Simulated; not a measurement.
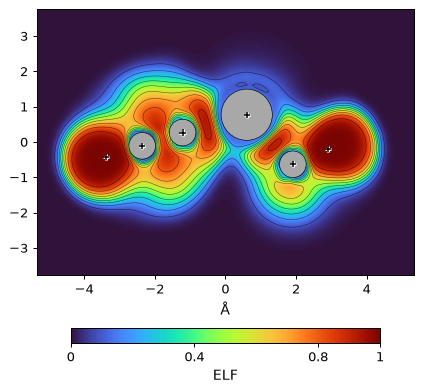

The ELF on a plane through atoms (crosses mark nuclei in the plane; grey discs cover the cores).

These are results of RKS PBE0-D4/def2-TZVPP, not measurements.

Candidates:
A. C₃H₆BIn (SMILES [InH2][BH]C1=CC1)
B. Cl₃H₂InSe (SMILES [Cl][In-]([Cl])([Cl])[SeH2+])
C. C₃H₄F₂Ge (SMILES C#[C][Ge]([CH3])([F])[F])

> Which candidate gave the map?

Candidate C: C₃H₄F₂Ge on the plane of atoms C2, Ge3 and C4, which holds C, Ge and H. C–C (1.20 Å): the ELF peaks at about 0.85 between the atoms; a short, multiple covalent bond. C–Ge (1.88 Å): the ELF peaks at about 0.95 in the valence shell of C, 0.7 Å from its nucleus, and is about 0.65 at the midpoint.

Run times: 3 timed runs behind this (PBE0-D4/def2-TZVPP single point) took 3.1 to 5.5 s of wall time each, on 4 threads of Arm Neoverse V2 or Intel Xeon Platinum 8259CL. Shared hosts; development build.
